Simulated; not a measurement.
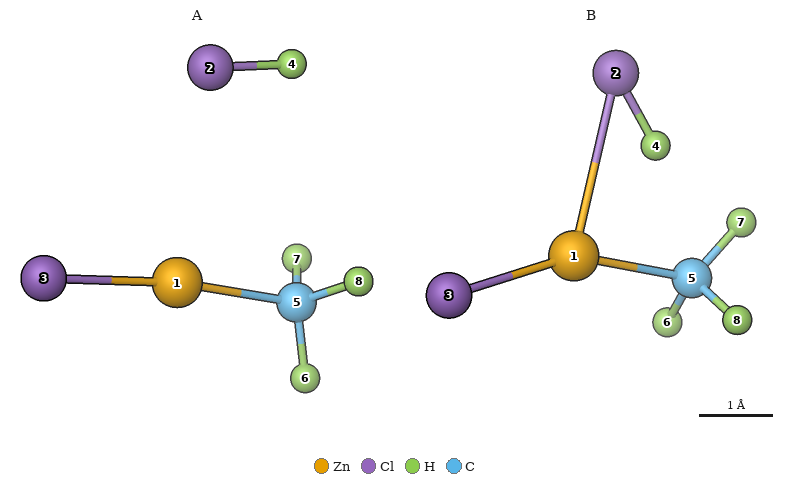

Two geometries of CH4Cl2Zn (started from a transition state, displaced along its imaginary mode), drawn at one scale. One is the start of a relaxation, the other its converged end. A ball-and-stick model, seen at a tilt.

Theory: RKS PBE0-D4/def2-TZVP. (force threshold 0.005 eV/Å; at most 200 steps)

Question: Which of the two is the end point?

Answer: Structure A is the relaxed one. The largest move after the best rigid fit is that of H4, 1.24 Å. Largest moves by element: H 1.24 Å, Cl 0.64 Å, Zn 0.41 Å, C 0.36 Å. Near-neighbour distances that change, for instance: Zn1–H4 2.044 → 3.415 Å, Zn1–Cl2 2.626 → 3.021 Å, Cl2–H4 1.184 → 1.281 Å, C5–H7 1.123 → 1.092 Å. Bond angles that change, for instance: Zn1–C5–H7 127.8° → 110.2°, Cl3–Zn1–C5 156.1° → 173.3°, Zn1–C5–H6 103.6° → 111.1°. The energy falls by 72.7 kJ/mol in 30 accepted moves (34 points after the start). The largest force component goes from 4.8 to 0.00075 eV/Å. The line search rejected the trial steps at points 13, 19, 22, 32 of the run, counted from 0. Cost: 2.6 min on 8 threads of Intel Xeon @ 2.50GHz, on a shared host.
